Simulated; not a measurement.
# NbCN3: a trial structure relaxed

Aim: relax a trial structure of NbCN3 and see where it ends.

Computed with an electronic-structure code (DFT PBE, scalar-relativistic, plane waves, PAW, unless a step's input says otherwise).

1 further run of the same task is left out (set aside as unsound or not needed).

## 1. Starting point

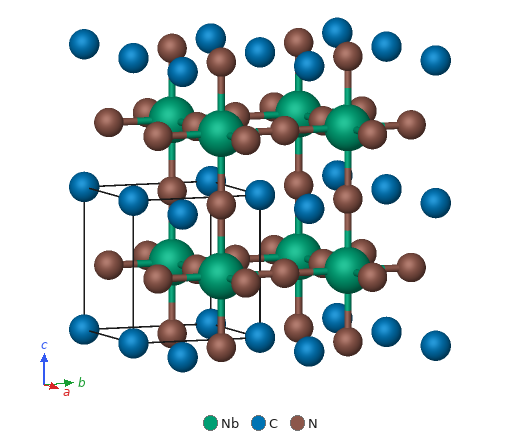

The starting structure, seen slightly off an axis (niobium teal, carbon blue, nitrogen brown). 2×2×2 cells are drawn. Atoms on the faces are drawn again on the opposite ones.

Coordinates:

```
Nb C N
1.0
     3.63592    0.00000    0.00000
     0.00000    3.75320    0.00000
     0.00000    0.00000    3.95119
Nb C N
1 1 3
Direct
  0.50000 0.50000 0.50000
  0.00000 0.00000 0.00000
  0.00000 0.50000 0.50000
  0.50000 0.50000 0.00000
  0.50000 0.00000 0.50000
```

A structure generator made this guess: species swapped into a database cell of TiPbO3 (Pmmm, No. 47), with Nb on the Ti sites, C on the Pb sites and N on the O sites. Its size is a rough estimate.

## 2. Probe: one point on a coarse mesh

The input, input.yaml:

```yaml
crystal:
  lattice:
    - [3.63591713, 0.0, 0.0]
    - [0.0, 3.75320478, 0.0]
    - [0.0, 0.0, 3.9511863]
  atoms:
    - { symbol: Nb, position: [0.5, 0.5, 0.5] }
    - { symbol: C, position: [0.0, 0.0, 0.0] }
    - { symbol: "N", position: [0.0, 0.5, 0.5] }
    - { symbol: "N", position: [0.5, 0.5, 0.0] }
    - { symbol: "N", position: [0.5, 0.0, 0.5] }
basis:
  ecutwfc: 420
kpoints:
  mp_grid: { grid: [6, 4, 4] }
hamiltonian:
  xc: pbe
scf:
  occupations: { method: gaussian, width: 0.1 }
  lower_state_search: "off"
output:
  forces: true
  stress: true
  eigenvalues: true
```

On the command line:

```
$ dft run input.yaml --threads 1 --pin off --max-ram 2560MiB --backend cpu --events-out ev --progress --plain --runs-dir out
```

What it wrote, cut to the lines that bear on the results:

```text
[...]
SCF converged after 8 iterations
Free energy (F): -5942.381442 eV
[...]
E sigma→0 (E₀):  -5942.367173 eV
Entropy (-TS):   -0.028540 eV (-5.708 meV/atom)
Fermi energy:    9.265726 eV
[...]
--- Forces (eV/Å), atoms counted from 1 ---
  atom   1  Nb     0.00000000    -0.00000000     0.00000000
  atom   2  C      0.00000000     0.00000000     0.00000000
  atom   3  N      0.00000000     0.00000000     0.00000000
  atom   4  N      0.00000000    -0.00000000     0.00000000
  atom   5  N     -0.00000000    -0.00000000     0.00000000
[...]
--- Stress (GPa, compression-positive) ---
       66.207758      -0.000000      -0.000000
       -0.000000      42.230187      -0.000000
       -0.000000      -0.000000      30.927993
  P = ⅓ Tr σ = 46.4553 GPa (464.553 kbar)
--- Band table (eV; the first three rows and the last of 36) ---
  k-point 0: bands = ["-44.6974", "-21.4078", "-21.2671", "-20.9420", "-5.9393", "-4.8238", "-4.2975", "1.1657", "5.6450", "6.0860", "6.3438", "8.5054", "8.6365", "8.6993", "9.4906", "9.6285", "10.2184", "10.7955", "10.8171", "10.8694", "11.2119"]
[...]
```

Run time: 2.1 s. Hardware: 1 thread of Arm Neoverse V2, shared host; peak memory 0.32 GiB.

The probe gives pressure 46.5 GPa, largest force 0.00 eV/Å, gap on this mesh none (metal). A cheap, loose relaxation comes first.

(Continued in part 2 of 3.)
